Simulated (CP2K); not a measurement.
# Core excitations of fumaronitrile, part 2 of 2

Wanted: line positions and strengths at the N K edge of fumaronitrile.

CP2K 2026.2; core excitations of fumaronitrile by linear-response TDDFT with core-valence separation.

So far. Step 4 (GW2X correction, N K edge): Against PBEh(45%) in aug-cc-pVDZ, the leading line moves by +5.25 eV, to 399.88 eV. Step 5 (Another functional, N K edge): Against PBEh(45%) in aug-cc-pVDZ, the leading line moves by -7.03 eV, to 387.60 eV; the strength of N1's goes from 0.0449 to 0.0284. The next line of N1 over the strength cut lies 1.74 eV higher, against 1.10.

**6. GW2X on another functional, N K edge**

Level of this step: core excitations by linear-response TDDFT with core-valence separation, all-electron GAPW, PBE0, GW2X correction of the core level (CP2K).

Changed: functional from PBEh(45%) to PBE0 and GW2X switched on. The orbitals of the earlier run with this functional and basis are copied in, so most of the SCF is skipped.

Contents of run.inp:

```
&GLOBAL
  PROJECT mol
  RUN_TYPE ENERGY
  PRINT_LEVEL LOW
  PREFERRED_DIAG_LIBRARY SCALAPACK
&END GLOBAL
&FORCE_EVAL
  &DFT
    BASIS_SET_FILE_NAME EMSL_BASIS_SETS
    POTENTIAL_FILE_NAME POTENTIAL
    AUTO_BASIS RI_XAS MEDIUM
    CHARGE 0
    &MGRID
      CUTOFF 300
      REL_CUTOFF 50
      NGRIDS 5
    &END MGRID
    &QS
      METHOD GAPW
    &END QS
    &POISSON
      PERIODIC NONE
      PSOLVER WAVELET
    &END POISSON
    &SCF
      SCF_GUESS RESTART
      EPS_SCF 1.0E-07
      MAX_SCF 60
    &END SCF
    &XC
      &XC_FUNCTIONAL
        &HYB_GGA_XC_PBEH
        &END HYB_GGA_XC_PBEH
      &END XC_FUNCTIONAL
      &HF
        FRACTION 0.25
        &MEMORY
          MAX_MEMORY 3600
        &END MEMORY
      &END HF
    &END XC
    &XAS_TDP
      &DONOR_STATES
        DEFINE_EXCITED BY_INDEX
        ATOM_LIST 1
        STATE_TYPES 1s
        N_SEARCH 6
        LOCALIZE
      &END DONOR_STATES
      TAMM_DANCOFF T
      N_EXCITED 30
      GRID N 150 200
      &KERNEL
        RI_REGION 3
        &XC_FUNCTIONAL
          &HYB_GGA_XC_PBEH
          &END HYB_GGA_XC_PBEH
        &END XC_FUNCTIONAL
        &EXACT_EXCHANGE
          FRACTION 0.25
        &END EXACT_EXCHANGE
      &END KERNEL
      &GW2X
      &END GW2X
    &END XAS_TDP
    &LOCALIZE
    &END LOCALIZE
  &END DFT
  &SUBSYS
    &CELL
      ABC 14 14 14
      PERIODIC NONE
    &END CELL
    &TOPOLOGY
      &CENTER_COORDINATES
      &END CENTER_COORDINATES
    &END TOPOLOGY
    &COORD
      N     2.966510    0.537879   -0.180643
      C     1.866681    0.203036    0.029859
      C     0.545664   -0.233134    0.326191
      C    -0.545664    0.233134   -0.326191
      C    -1.866681   -0.203036   -0.029859
      N    -2.966510   -0.537879    0.180643
      H     0.445609   -0.975563    1.119656
      H    -0.445609    0.975563   -1.119656
    &END COORD
    &KIND N
      BASIS_SET aug-cc-pVDZ
      POTENTIAL ALL
    &END KIND
    &KIND C
      BASIS_SET aug-cc-pVDZ
      POTENTIAL ALL
    &END KIND
    &KIND H
      BASIS_SET aug-cc-pVDZ
      POTENTIAL ALL
    &END KIND
  &END SUBSYS
&END FORCE_EVAL
```

Run with:

```bash
$ OMP_NUM_THREADS=2 cp2k.psmp -i run.inp -o run.out
```

Numbers of over 12 decimals in the logs are rounded to 6 here.

Log:

```text
 [... SCF ...]
 Total energy:                                              -262.787115
 [...]
  # Start of calculations for donor state of type 1s for atom   1 of kind N
    The following localized MO(s) have been associated with the donor state(s)
    based on the overlap with the components of a minimal STO basis:
                                             Spin   MO index     overlap(sum)
                                                1          1          0.99265
[...]
4                        0.000151
      Final GW2X shift for this donor MO (eV):  13.690318
    Calculations done:
    First singlet XAS excitation energy (eV):                401.293304
    Ionization potentials for XPS (GW2X):                    406.653780
  !===========================================================================!
  !     End of TDDFPT driven X-rays absorption spectroscopy calculations      !
  !===========================================================================!
 ENERGY| Total FORCE_EVAL ( QS ) energy [hartree]           -261.492780
```

Run time: 18 s. Hardware: 2 threads of Arm Neoverse V1, shared host; peak memory 1.8 GiB; 30 s of CPU time.

The closing ENERGY line (-261.493 Ha) differs from the SCF total energy (-262.787 Ha); it is printed after the GW2X step and isn't used here.

Against PBEh(45%) in aug-cc-pVDZ, the leading line moves by +6.66 eV, to 401.29 eV. The next line of N1 over the strength cut lies 1.74 eV higher, against 1.10.

```tsv
atom	GW2X shift (eV)	core ionisation energy (eV)	leading line (eV)	term value (eV)
N1	13.69	406.65	401.29	5.36
```

**7. Another basis, N K edge**

Changed: basis from aug-cc-pVDZ to 6-31G*.

Contents of run.inp:

```
&GLOBAL
  PROJECT mol
  RUN_TYPE ENERGY
  PRINT_LEVEL LOW
  PREFERRED_DIAG_LIBRARY SCALAPACK
&END GLOBAL
&FORCE_EVAL
  &DFT
    BASIS_SET_FILE_NAME EMSL_BASIS_SETS
    POTENTIAL_FILE_NAME POTENTIAL
    AUTO_BASIS RI_XAS MEDIUM
    CHARGE 0
    &MGRID
      CUTOFF 300
      REL_CUTOFF 50
      NGRIDS 5
    &END MGRID
    &QS
      METHOD GAPW
    &END QS
    &POISSON
      PERIODIC NONE
      PSOLVER WAVELET
    &END POISSON
    &SCF
      SCF_GUESS ATOMIC
      EPS_SCF 1.0E-07
      MAX_SCF 60
    &END SCF
    &XC
      &XC_FUNCTIONAL
        &HYB_GGA_XC_PBEH
          _BETA 0.45
        &END HYB_GGA_XC_PBEH
      &END XC_FUNCTIONAL
      &HF
        FRACTION 0.45
        &MEMORY
          MAX_MEMORY 3600
        &END MEMORY
      &END HF
    &END XC
    &XAS_TDP
      &DONOR_STATES
        DEFINE_EXCITED BY_INDEX
        ATOM_LIST 1
        STATE_TYPES 1s
        N_SEARCH 6
        LOCALIZE
      &END DONOR_STATES
      TAMM_DANCOFF T
      N_EXCITED 30
      GRID N 150 200
      &KERNEL
        RI_REGION 3
        &XC_FUNCTIONAL
          &HYB_GGA_XC_PBEH
            _BETA 0.45
          &END HYB_GGA_XC_PBEH
        &END XC_FUNCTIONAL
        &EXACT_EXCHANGE
          FRACTION 0.45
        &END EXACT_EXCHANGE
      &END KERNEL
    &END XAS_TDP
    &LOCALIZE
    &END LOCALIZE
  &END DFT
  &SUBSYS
    &CELL
      ABC 14 14 14
      PERIODIC NONE
    &END CELL
    &TOPOLOGY
      &CENTER_COORDINATES
      &END CENTER_COORDINATES
    &END TOPOLOGY
    &COORD
      N     2.966510    0.537879   -0.180643
      C     1.866681    0.203036    0.029859
      C     0.545664   -0.233134    0.326191
      C    -0.545664    0.233134   -0.326191
      C    -1.866681   -0.203036   -0.029859
      N    -2.966510   -0.537879    0.180643
      H     0.445609   -0.975563    1.119656
      H    -0.445609    0.975563   -1.119656
    &END COORD
    &KIND N
      BASIS_SET 6-31G*
      POTENTIAL ALL
    &END KIND
    &KIND C
      BASIS_SET 6-31G*
      POTENTIAL ALL
    &END KIND
    &KIND H
      BASIS_SET 6-31G*
      POTENTIAL ALL
    &END KIND
  &END SUBSYS
&END FORCE_EVAL
```

Log:

```text
 [... SCF ...]
 Total energy:                                              -262.755226
 [...]
  # Start of calculations for donor state of type 1s for atom   1 of kind N
    The following localized MO(s) have been associated with the donor state(s)
    based on the overlap with the components of a minimal STO basis:
                                             Spin   MO index     overlap(sum)
                                                1          1          0.99579
    The next best overlap for spin 1 is 0.00000 for MO with index    1
    Mulliken population analysis retricted to the associated MO(s) yields:
                                                  Spin  MO index     charge
                                                     1         1      0.996
    Calculations done:
    First singlet XAS excitation energy (eV):                394.707355
  !===========================================================================!
  !     End of TDDFPT driven X-rays absorption spectroscopy calculations      !
  !===========================================================================!
 ENERGY| Total FORCE_EVAL ( QS ) energy [hartree]           -262.755226
```

Elapsed: 42 s, on 2 threads; peak memory 1.5 GiB; 63 s of CPU time.

Against PBEh(45%) in aug-cc-pVDZ, the leading line moves by +0.08 eV, to 394.71 eV.

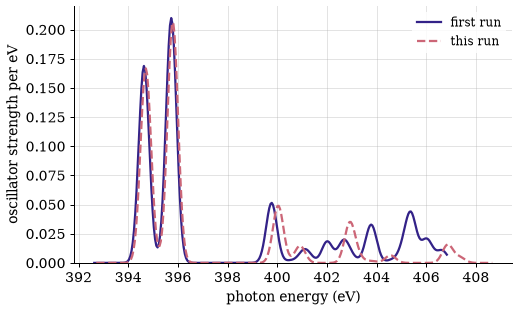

This run beside the first.

**8. Full TDDFT, N K edge**

Changed: the Tamm–Dancoff approximation dropped. The orbitals of the earlier run with this functional and basis are copied in, so most of the SCF is skipped.

Contents of run.inp:

```
&GLOBAL
  PROJECT mol
  RUN_TYPE ENERGY
  PRINT_LEVEL LOW
  PREFERRED_DIAG_LIBRARY SCALAPACK
&END GLOBAL
&FORCE_EVAL
  &DFT
    BASIS_SET_FILE_NAME EMSL_BASIS_SETS
    POTENTIAL_FILE_NAME POTENTIAL
    AUTO_BASIS RI_XAS MEDIUM
    CHARGE 0
    &MGRID
      CUTOFF 300
      REL_CUTOFF 50
      NGRIDS 5
    &END MGRID
    &QS
      METHOD GAPW
    &END QS
    &POISSON
      PERIODIC NONE
      PSOLVER WAVELET
    &END POISSON
    &SCF
      SCF_GUESS RESTART
      EPS_SCF 1.0E-07
      MAX_SCF 60
    &END SCF
    &XC
      &XC_FUNCTIONAL
        &HYB_GGA_XC_PBEH
          _BETA 0.45
        &END HYB_GGA_XC_PBEH
      &END XC_FUNCTIONAL
      &HF
        FRACTION 0.45
        &MEMORY
          MAX_MEMORY 3600
        &END MEMORY
      &END HF
    &END XC
    &XAS_TDP
      &DONOR_STATES
        DEFINE_EXCITED BY_INDEX
        ATOM_LIST 1
        STATE_TYPES 1s
        N_SEARCH 6
        LOCALIZE
      &END DONOR_STATES
      TAMM_DANCOFF F
      N_EXCITED 30
      GRID N 150 200
      &KERNEL
        RI_REGION 3
        &XC_FUNCTIONAL
          &HYB_GGA_XC_PBEH
            _BETA 0.45
          &END HYB_GGA_XC_PBEH
        &END XC_FUNCTIONAL
        &EXACT_EXCHANGE
          FRACTION 0.45
        &END EXACT_EXCHANGE
      &END KERNEL
    &END XAS_TDP
    &LOCALIZE
    &END LOCALIZE
  &END DFT
  &SUBSYS
    &CELL
      ABC 14 14 14
      PERIODIC NONE
    &END CELL
    &TOPOLOGY
      &CENTER_COORDINATES
      &END CENTER_COORDINATES
    &END TOPOLOGY
    &COORD
      N     2.966510    0.537879   -0.180643
      C     1.866681    0.203036    0.029859
      C     0.545664   -0.233134    0.326191
      C    -0.545664    0.233134   -0.326191
      C    -1.866681   -0.203036   -0.029859
      N    -2.966510   -0.537879    0.180643
      H     0.445609   -0.975563    1.119656
      H    -0.445609    0.975563   -1.119656
    &END COORD
    &KIND N
      BASIS_SET aug-cc-pVDZ
      POTENTIAL ALL
    &END KIND
    &KIND C
      BASIS_SET aug-cc-pVDZ
      POTENTIAL ALL
    &END KIND
    &KIND H
      BASIS_SET aug-cc-pVDZ
      POTENTIAL ALL
    &END KIND
  &END SUBSYS
&END FORCE_EVAL
```

Log:

```text
 [... SCF ...]
 Total energy:                                              -262.791553
 [...]
  # Start of calculations for donor state of type 1s for atom   1 of kind N
    The following localized MO(s) have been associated with the donor state(s)
    based on the overlap with the components of a minimal STO basis:
                                             Spin   MO index     overlap(sum)
                                                1          1          0.99397
    The next best overlap for spin 1 is 0.00000 for MO with index    1
    Mulliken population analysis retricted to the associated MO(s) yields:
                                                  Spin  MO index     charge
                                                     1         1      0.994
    Calculations done:
    First singlet XAS excitation energy (eV):                394.633241
  !===========================================================================!
  !     End of TDDFPT driven X-rays absorption spectroscopy calculations      !
  !===========================================================================!
 ENERGY| Total FORCE_EVAL ( QS ) energy [hartree]           -262.791553
```

It took 16 s on 2 threads; peak memory 1.8 GiB; 27 s of CPU time.

Against PBEh(45%) in aug-cc-pVDZ, the leading lines stay where they were.

**9. The N K edge level by level**

```tsv
level	exact exchange (%)	N1 (eV)
PBE0	25	387.60
PBEh(45%)	45	394.63
PBE0 + GW2X	25	401.29
PBEh(45%) + GW2X	45	399.88
```

Leading lines.

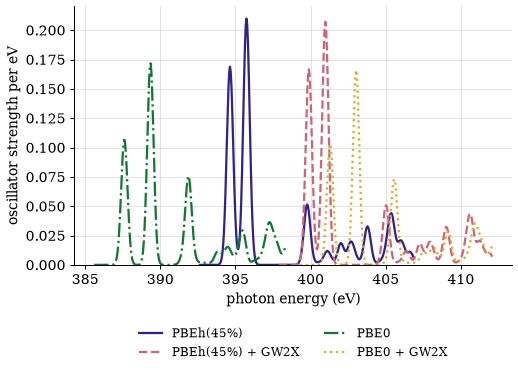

The spectrum at each level.

**10. Outcome**

```yaml
n_1s_ionisation_energy_pbeh_45_gw2x: N1 406.96 eV
n_k_edge_leading_lines_pbeh_45_gw2x: N1 399.88 eV
```

What this shows: With GW2X the ionisation energy of N1 follows the functional less (406.65 and 406.96 eV) than the term value does (5.36 and 7.08 eV). At the N K edge the leading line of N1 moves from 387.6 eV (PBE0) to 394.6 eV (PBEh(45%)); with GW2X it lies at 401.3 eV (PBE0) and 399.9 eV (PBEh(45%)). Lines are vertical, at one geometry, with no vibrational structure. GW2X ionisation energies and lines can be off by 1 to 2 eV either way, and a good line position may hide errors that cancel. These values hold no scalar relativity, about 0.2 eV for N 1s. Rydberg lines, and the discretised continuum above threshold, depend on the basis and the box.

[Banner, clock and machine lines of the logs are left out without a mark of their own.]

[Logs are printed without paths, hosts, clocks, repeated set-up lines and the standing remarks that a program may print on its own settings, such as how far it seeks lower states.]

[Hosts, paths, dates, database ids (printed as entryN), source tags and the programs' standing remarks are cut or masked in the printed files.]
